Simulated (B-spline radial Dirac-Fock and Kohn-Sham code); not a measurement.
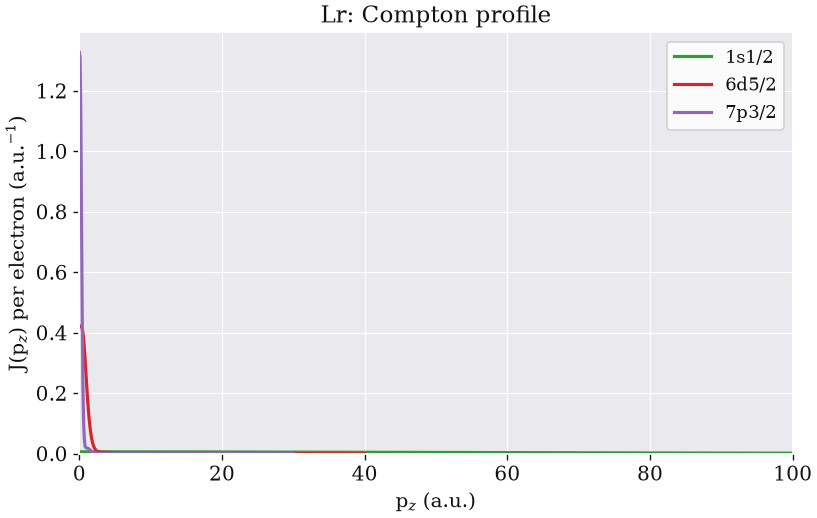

Fig. 1. Compton profiles of the subshells 1s1/2, 6d5/2 and 7p3/2, per electron. System: neutral lawrencium ([Rn] 5f12 6d2 7s2 7p1), which is not the ground configuration. Level of theory: the impulse approximation on Dirac–Fock orbitals (average of configuration); calculated with a radial B-spline solver. Open shells are averaged over j.

1s1/2: J(0) = 0.00613, half width 67 a.u., ⟨p⟩ = 142 a.u.; 6d5/2: J(0) = 0.422, half width 1.1 a.u., ⟨p⟩ = 1.69 a.u.; 7p3/2: J(0) = 1.33, half width 0.34 a.u., ⟨p⟩ = 0.563 a.u. Of these the tallest at pz = 0 is 7p3/2.
